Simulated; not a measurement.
# Al(111) with 4 thermally displaced layers, 2x2: scattering by thermal displacements

Aim: the resistivity of Al at 80 K from frozen thermal displacements between perfect leads. The measured value for the pure metal at this temperature is 0.245 µΩ cm (CRC Handbook of Chemistry and Physics, 84th ed., 2003, Electrical Resistivity of Pure Metals).

Method: plane-wave DFT, PBE, PAW files; ballistic transport by layer matching (Landauer), zero bias; PAW set soft_1.

## 1. Starting point

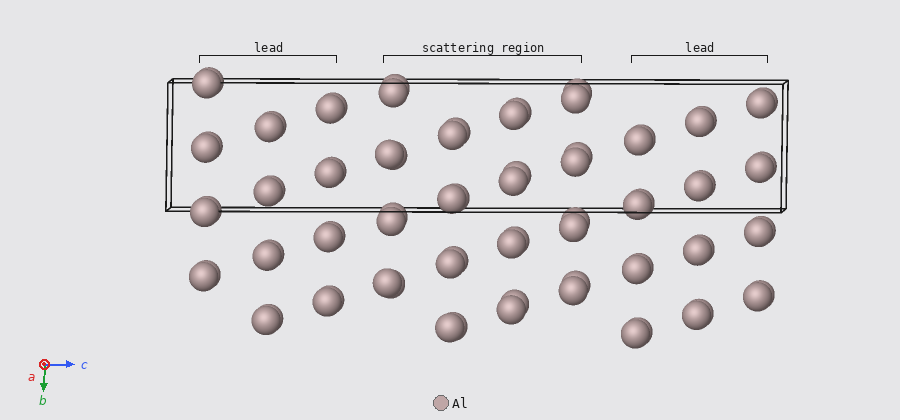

The starting structure, seen from the side, with the c axis across the page (aluminium light grey). 1×2×1 cells are drawn.

The cell holds 40 atoms: 40 Al. Cell: a = 5.725 Å, b = 5.725 Å, c = 23.429 Å, α = 93.5°, β = 86.5°, γ = 120.0°. It derives from Al. Regions: lead, 24 atoms (24 Al); scattering region, 16 atoms (16 Al). The structure is stacked along c, and the current runs across the ab planes.

## 2. With 4 displaced layers

Each atom of 4 layers is moved at random, by amounts drawn from a normal law 0.0621 Å wide in each direction from the Debye model (428 K) at 80 K. The layers about the cell's end stay perfect and serve as the lead. Disorder leaves little or no symmetry, which makes such runs dear. Energies from -0.05 to 0.05 eV in steps of 0.05 eV are too few for the program's thermal sum, so it prints no conductance; for a metal the transmission near the Fermi level serves, at a fraction of the cost.

File input.yaml:

```yaml
crystal:
  lattice:
    - [5.7246940741, 0.0, 0.0]
    - [-2.862347037, 4.957730497, 0.0]
    - [1.4311735185, -0.8262884162, 23.3709656917]
  atoms:
    - { symbol: Al, position: [0.9916666667, 0.0083333333, 0.05] }
    - { symbol: Al, position: [0.9916666667, 0.5083333333, 0.05] }
    - { symbol: Al, position: [0.4916666667, 0.0083333333, 0.05] }
    - { symbol: Al, position: [0.4916666667, 0.5083333333, 0.05] }
    - { symbol: Al, position: [0.1416666667, 0.3583333333, 0.15] }
    - { symbol: Al, position: [0.1416666667, 0.8583333333, 0.15] }
    - { symbol: Al, position: [0.6416666667, 0.3583333333, 0.15] }
    - { symbol: Al, position: [0.6416666667, 0.8583333333, 0.15] }
    - { symbol: Al, position: [0.2916666667, 0.2083333333, 0.25] }
    - { symbol: Al, position: [0.2916666667, 0.7083333333, 0.25] }
    - { symbol: Al, position: [0.7916666667, 0.2083333333, 0.25] }
    - { symbol: Al, position: [0.7916666667, 0.7083333333, 0.25] }
    - { symbol: Al, position: [0.9500165782, 0.0759190248, 0.3532563448] }
    - { symbol: Al, position: [0.9344937823, 0.5543649017, 0.3485977666] }
    - { symbol: Al, position: [0.4471685424, 0.0579616018, 0.3519858539] }
    - { symbol: Al, position: [0.4314747541, 0.5779255979, 0.3497436017] }
    - { symbol: Al, position: [0.0983641045, 0.4064536277, 0.4489920353] }
    - { symbol: Al, position: [0.1019505282, 0.9185779709, 0.4494615043] }
    - { symbol: Al, position: [0.5946911491, 0.4165421415, 0.4476858982] }
    - { symbol: Al, position: [0.5780009888, 0.9129868493, 0.4482170687] }
    - { symbol: Al, position: [0.215927528, 0.2479228379, 0.5487567301] }
    - { symbol: Al, position: [0.2193453721, 0.7396431456, 0.5500974143] }
    - { symbol: Al, position: [0.7502745207, 0.2550817565, 0.5480228927] }
    - { symbol: Al, position: [0.7504734917, 0.7671901628, 0.549202318] }
    - { symbol: Al, position: [0.9042062387, 0.1213129406, 0.6494497347] }
    - { symbol: Al, position: [0.8849052196, 0.6128004559, 0.650658186] }
    - { symbol: Al, position: [0.3958367136, 0.0919393123, 0.6482408731] }
    - { symbol: Al, position: [0.3716455909, 0.5866553577, 0.65033617] }
    - { symbol: Al, position: [0.0416666667, 0.4583333333, 0.75] }
    - { symbol: Al, position: [0.0416666667, 0.9583333333, 0.75] }
    - { symbol: Al, position: [0.5416666667, 0.4583333333, 0.75] }
    - { symbol: Al, position: [0.5416666667, 0.9583333333, 0.75] }
    - { symbol: Al, position: [0.1916666667, 0.3083333333, 0.85] }
    - { symbol: Al, position: [0.1916666667, 0.8083333333, 0.85] }
    - { symbol: Al, position: [0.6916666667, 0.3083333333, 0.85] }
    - { symbol: Al, position: [0.6916666667, 0.8083333333, 0.85] }
    - { symbol: Al, position: [0.8416666667, 0.1583333333, 0.95] }
    - { symbol: Al, position: [0.8416666667, 0.6583333333, 0.95] }
    - { symbol: Al, position: [0.3416666667, 0.1583333333, 0.95] }
    - { symbol: Al, position: [0.3416666667, 0.6583333333, 0.95] }
kpoints:
  mp_grid: { grid: [5, 5, 1] }
hamiltonian:
  xc: pbe
  pseudopotentials: { kind: paw, paw: { folder: soft_1 } }
scf:
  occupations: { method: fermi_dirac, width: 0.1 }
output:
  transmission:
    leads: [[0, 4]]
    kmesh: [10, 10]
    e_range: [-0.05, 0.05]
    de: 0.05
  write_potential: true
  write_density: true
  volumetric_format: npy
```

On the command line:

```console
$ dft run input.yaml --threads 4 --pin off --max-ram 15360MiB --backend cpu --events-out ev --progress --plain --runs-dir out
```

Numbers of over 12 decimals in the logs are rounded to 6 here.

Output:

```text
Engine: dft, aarch64-unknown-linux-gnu
Pseudopotentials: kind: paw
Pseudopotential: Al, paw, valence charge 3, recommended cutoff 420 eV (normal), soft_1/Al.paw
Functional definition: PBE
  parameter kappa = 0.804
  parameter beta = 0.066725
  exchange = pbe_x(kappa = kappa, mu = beta*pi^2/3)
  correlation = pbe_c(beta = beta)
Crystal: 40 atoms, lattice volume = 663.303 Å³
Basis set: ecut = 420 eV, 13043 PW (Γ)
Bands: 100, of which v1, the nominal top of the filled ones, is band 60 counted from 1 (59 counted from 0)
Symmetry: 1 space group operations
Space group: P1 (ITA 1), of the structure as read, at distance tolerance 8.7e-5 Å
k-points: 13 of 25 (time reversal used)
Non-local potential: Al, projectors of the file, l = 0: 2, l = 1: 2, l = 2: 1
PAW form: soft (Blöchl's): semilocal exchange-correlation on the pseudo side does not see the compensation charge
PAW one-centre angular grid: Al, 110 points (default); XC on 64 Gauss nodes
Initial density: superposition of atomic densities (chi_scale 0.1, normalization cell)
Initial wavefunctions: pseudopotential atomic-orbital guess
Functional: x = pbe(κ = 0.804, μ = 0.219515), c = pbe(β = 0.066725)
SCF iter   1: F=—  HF=-21501.307657 eV  |F-HF|=—  |Δ(HF+E_count)|=         —  Δρ=2.28e-2  dr2=4.04e0  ethr=3.10e-3  ⟨swp⟩=6.1  Hψ=5925  notcnv=0  defer=22
preconditioner: auto → Kerker (q_TF=auto, 2.052 Å⁻¹)  [metal: Δε(μ)=0.006 eV  Ē_g=6.724 eV  σ=0.100 eV  W_gap=0.02  n_scr=86 (ndim 8)  ℏωp=15.8 eV  f_vac=0.000  D(μ)=19.68/eV (n_scr^D=138)]
SCF iter   2: F=—  HF=-21500.692473 eV  |F-HF|=—  |Δ(HF+E_count)|=   6.15e-1  Δρ=1.50e-2  dr2=1.70e0  ethr=3.10e-3  ⟨swp⟩=1.2  Hψ=1503  notcnv=0  defer=31
SCF iter   3: F=—  HF=-21499.883350 eV  |F-HF|=—  |Δ(HF+E_count)|=   8.09e-1  Δρ=8.33e-4  dr2=6.80e-3  ethr=1.41e-3  ⟨swp⟩=2.0  Hψ=1466  notcnv=0  defer=86
SCF iter   4: F=—  HF=-21499.879061 eV  |F-HF|=—  |Δ(HF+E_count)|=   4.29e-3  Δρ=1.81e-4  dr2=3.45e-4  ethr=5.67e-6  ⟨swp⟩=2.0  Hψ=1772  notcnv=0  defer=106
SCF iter   5: F=—  HF=-21499.878963 eV  |F-HF|=—  |Δ(HF+E_count)|=   9.82e-5  Δρ=2.18e-5  dr2=3.58e-6  ethr=2.88e-7  ⟨swp⟩=2.5  Hψ=2025  notcnv=0  defer=106
SCF iter   6: F=—  HF=-21499.878954 eV  |F-HF|=—  |Δ(HF+E_count)|=   8.94e-6  Δρ=4.03e-6  dr2=2.00e-7  ethr=2.99e-9  ⟨swp⟩=2.5  Hψ=1901  notcnv=0  defer=106
SCF iter   7: F=-21499.878954 eV  HF=-21499.878954 eV  |F-HF|=5.50e-9  |Δ(HF+E_count)|=   1.29e-8  Δρ=9.16e-7  dr2=1.06e-8  ethr=8.33e-11  ⟨swp⟩=13.4  Hψ=4675  notcnv=0
SCF 1 converged in 7 iterations: F = -21499.878954 eV  dr2 = 1.06e-8
  greatest PAW one-centre occupation: 0.449 electrons in one spin orbital (limit 2), on the Al atom at site 24 (counted from 0), in its partial waves of l = 0
transmission: 159 of 1508 steps passed
transmission: 306 of 1508 steps passed
[...]
transmission: 1508 of 1508 steps passed
SCF converged after 7 iterations
Free energy (F): -21499.878954 eV
Harris-Foulkes:  -21499.878954 eV  (|F-HF|=5.50e-9)
Internal energy: -21499.234132 eV  (E = F + TS)
E sigma→0 (E₀):  -21499.556543 eV
Entropy (-TS):   -0.644822 eV (-16.121 meV/atom)
Fermi energy:    7.937876 eV
--- Per-component energies (eV) ---
  E_band       = 417.020648
  E_kinetic    = 898.183588
  E_local      = 413.034211  (includes V_loc(G=0)·N_el)
  E_nonlocal   = 399.525051
  E_hartree    = 5.426992
  E_xc         = -1506.101288
  E_vxc        = -1164.961956  (∫ρ·V_xc dr)
  E_paw        = -18776.013022  (= ΣΔE_a)
  E_vpaw       = -139.614240  (= ΣTr[D̂ρ^β])
  E_aug_tail   = -0.000083  (compensation charges beyond the density's cutoff)
  E_ewald      = -2933.289581
  E_smearing   = -0.644822  (= −TS)
  E_closure    = -0.000000  (closes the sum)
  Σ components = -21499.878954   (vs F -21499.878954, Δ=0.00e0)
--- Band table (eV; the first three rows and the last of 13) ---
  k-point 0: bands = [... 56 lower, 6.2894, 6.7449, 6.7610, 6.7701, 6.7777, 7.1123, 7.1289, 7.1470, ... 36 higher]
  k-point 1: bands = [... 56 lower, 6.6715, 6.9089, 7.0473, 7.2171, 7.3654, 7.3806, 7.4909, 7.5702, ... 36 higher]
  k-point 2: bands = [... 56 lower, 7.8542, 7.9438, 8.0430, 8.0961, 8.1713, 8.1876, 8.2381, 8.3802, ... 36 higher]
  k-point 12: bands = [... 56 lower, 7.4588, 7.5323, 7.7904, 7.9692, 7.9869, 8.0158, 8.0824, 8.0974, ... 36 higher]
--- Transmission ---
  basis      : 253 plane waves across, 29 finite elements along
  points     : 52, standing for a mesh of 10 x 10
  energies   : 3 from -0.050000 to 0.050000 eV about the Fermi level, 0.050000 eV apart; the leads are filled to 0.000000 eV, and channels, transmission and decay are at 0.000000 eV
  crystal 0  : Al4, at the sites [0, 4], period 2.3371 Å, over 14.02 Å; its Hamiltonian steps by up to 4.4 meV
    offset         : up to 0.0000 Å between an atom of the period and one for which it stands
    channels       : 5.410000e0 a spin
    conductance    : none, the energies end too early or step too widely for 300 K: set another output.transmission.e_range or a lower de, or, where they end at an eighth of basis.ecutwfc, a higher one
  junction   : crystal 0 to crystal 0, 0.70 to 21.73 Å
    transmission   : 5.276005e0 a spin
    conductance    : none, the energies end too early or step too widely for 300 K: set another output.transmission.e_range or a lower de, or, where they end at an eighth of basis.ecutwfc, a higher one
```

Elapsed: 6.7 min, on 4 threads of Arm Neoverse V1, shared host; peak memory 1.7 GiB.

In the SCF lines HF is the Harris–Foulkes energy and dr2 the Hartree energy of the density residual, in eV; the loop may stop once dr2 is under the threshold and the program's other checks hold. Hψ counts applications of the Hamiltonian.

This step gave:

```
free energy                                    : -21499.8790 eV
energy at zero smearing                        : -21499.5565 eV
Fermi energy                                   : 7.938 eV
cell area                                      : 28.38 Å²
transmission per spin nearest the Fermi level  : 5.276
open channels per spin nearest the Fermi level : 5.41
step of the lead's potential                   : 4.4 meV
```

Per spin. Transmission, zone mean against energy, zero at the Fermi level:

| energy (eV) | transmission, zone mean |
| --- | --- |
| -0.0500 | 5.18 |
| 0.0000 | 5.28 |
| 0.0500 | 5.43 |

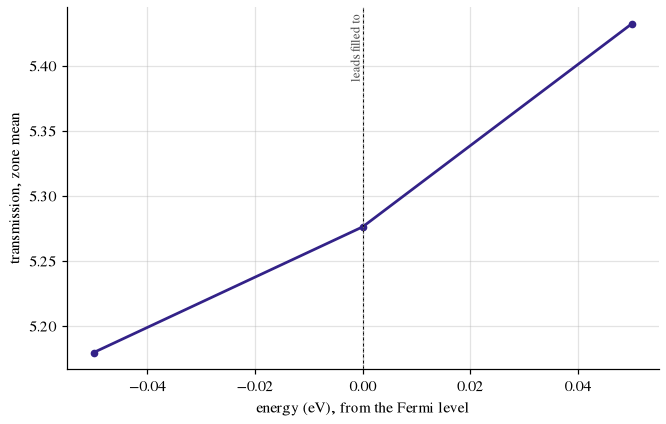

Transmission, zone mean, plotted against energy.

Per spin. Table of open channels, zone mean, lead by energy, zero at the Fermi level:

| energy (eV) | open channels, zone mean, lead |
| --- | --- |
| -0.0500 | 5.29 |
| 0.0000 | 5.41 |
| 0.0500 | 5.59 |

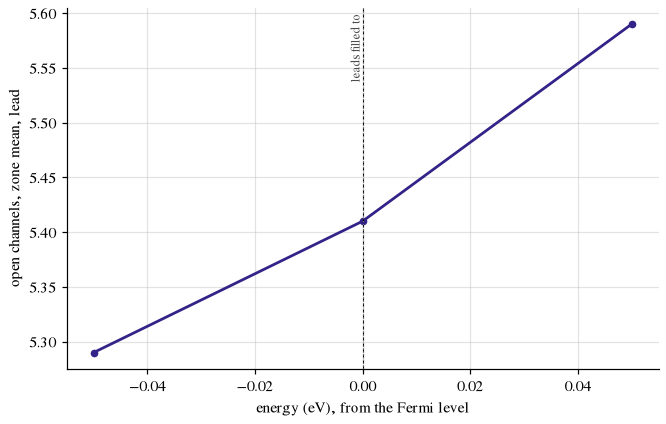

Open channels, zone mean, lead, plotted against energy.

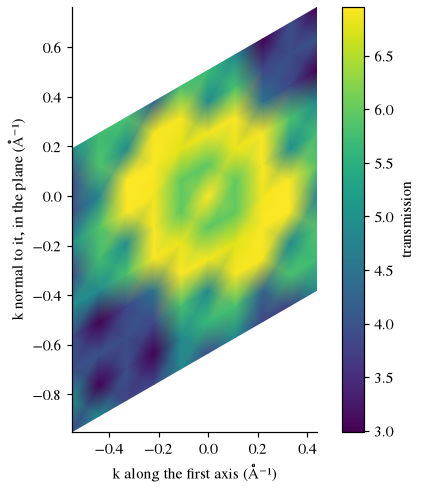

Transmission over k1 and k2. At 0.0000 eV from the Fermi level.

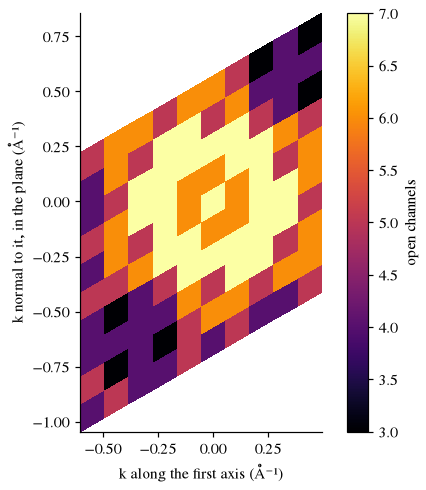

Open channels over k1 and k2. At 0.0000 eV from the Fermi level.

Over the solved energies the transmission per spin lies between 5.18 and 5.43, out of 5.43 channels of the lead on average (up to 5.59).

[end of part 1 of 2]

[Logs are printed without paths, hosts, clocks, repeated set-up lines and the standing remarks that a program may print on its own settings, such as how far it seeks lower states.]

[Hosts, paths, dates, database ids (printed as entryN), source tags and the programs' standing remarks are cut or masked in the printed files.]
